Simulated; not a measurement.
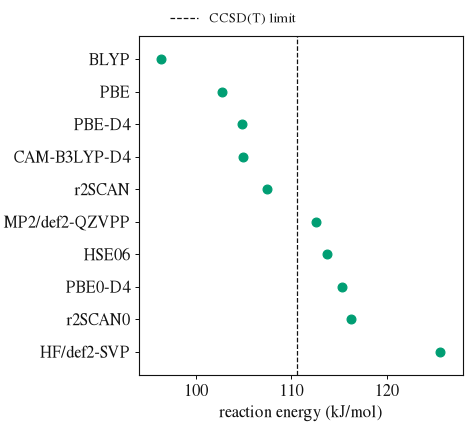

Electronic reaction energy of InH₂S₂Br ([SH][In]([SH])[Br]) + H₂O (O) → InH₃S₂O ([OH][In]([SH])[SH]) + HBr (Br) (SMILES in brackets) at several levels (functionals in def2-TZVPP unless a basis is named), isolated molecules at PBE0-D4 triple-zeta geometries, minima by their frequencies, no zero-point or thermal terms. The line is frozen-core CCSD(T) at the basis limit (MP2 extrapolated from triple and quadruple zeta, plus CCSD(T) less MP2 in a smaller set). No dispersion term is added to BLYP, PBE, r2SCAN, HSE06 and r2SCAN0. The distance of MP2/def2-QZVPP and HF/def2-SVP to the limit includes basis error. Core potentials past Kr. The limit lies 4.2 kJ/mol from CCSD(T)/def2-TZVPP, so the line itself is uncertain by a part of that.

> What do zero-point energy and temperature add?

Zero-point change −8.5 kJ/mol; at 298.15 K and 1 bar the CCSD(T) limit plus thermal terms gives an enthalpy of reaction of 101.2 and a free energy of 102.3 kJ/mol (harmonic PBE0-D4 modes, ideal gas).

> What range do the values span, the line included?

From 96.3 kJ/mol (BLYP) to 125.6 kJ/mol (HF/def2-SVP).

Known limits of this run: no scalar relativity up to krypton; outer-core shells are correlated without core-valence functions, which makes the correlated values less sure; spin-orbit coupling is left out, and with In it can shift these values.
